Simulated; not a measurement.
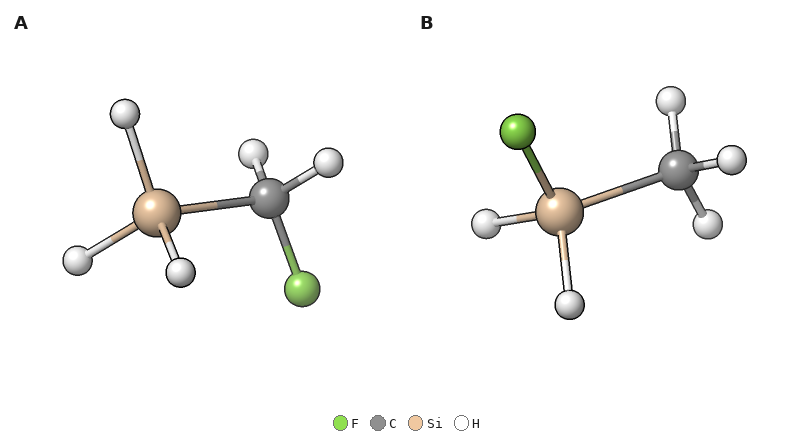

2 stationary structures of one formula. Geometries: PBE0-D4/def2-TZVP. Electronic energies: PBE-D4/def2-TZVPP, without zero-point energy. No frequency run is at hand to confirm each as a minimum. Each is one conformer, not always the lowest.

### Which structure is the most stable?

B is lowest (Cs); A lies 236.3 kJ/mol above it (Cs).

Give E(B) − E(A) in kJ/mol at these levels too: RHF-CCSD(T) (frozen core)/def2-TZVPP; r2SCAN-D4/def2-TZVPP; PBE0-D4/def2-TZVP; B3LYP-D4/def2-TZVPP; PBE0-D4/def2-TZVPP; PBE-D4/def2-TZVPP; ωB97M-V/def2-TZVPP.

| level | E(B) − E(A) (kJ/mol) |
| --- | --- |
| RHF-CCSD(T) (frozen core)/def2-TZVPP | −253.1 |
| r2SCAN-D4/def2-TZVPP | −252.1 |
| PBE0-D4/def2-TZVP | −244.0 |
| B3LYP-D4/def2-TZVPP | −245.8 |
| PBE0-D4/def2-TZVPP | −244.5 |
| PBE-D4/def2-TZVPP | −236.3 |
| ωB97M-V/def2-TZVPP | −250.5 |

Cost: 14 timed runs behind this (inputs of 8 atoms) needed 1.6 to 28 s of wall time each (median 3.2 s), on 2 threads of Arm Neoverse V1. The hosts were shared, and the program was a development build.
